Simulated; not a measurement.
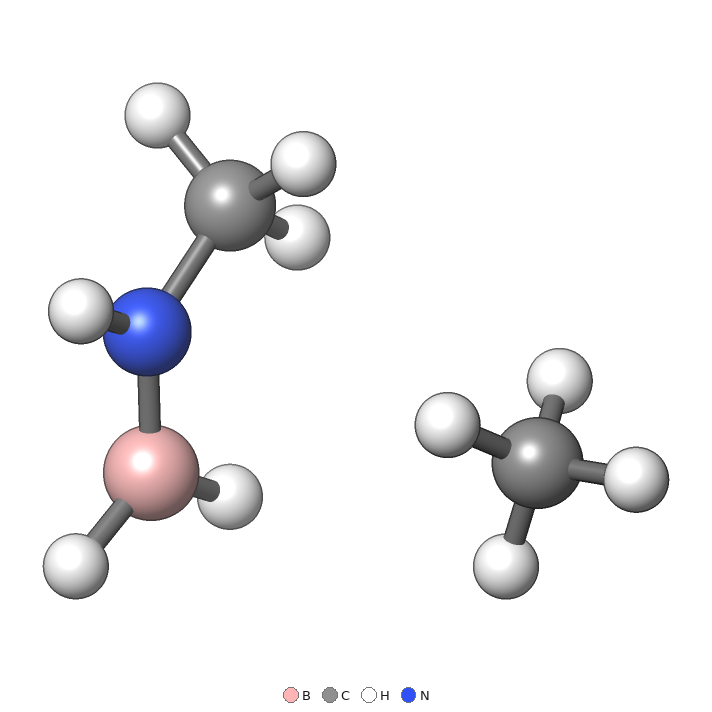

Computed geometry: PBE0-D4/def2-TZVP optimisation. No frequency run is at hand to confirm it as a minimum. Level of theory: RKS PBE0-D4/def2-TZVP.

Predict the main results.

The species is C₂H₁₀BN.
- dipole moment: 2.02 D
- dispersion correction: −14.6 kJ/mol

The PBE0-D4/def2-TZVP run behind this (14 atoms in its input) took 3.9 min (wall time) on 4 threads of Intel Xeon at 2.5 GHz. The host was shared, and the program was a development build.
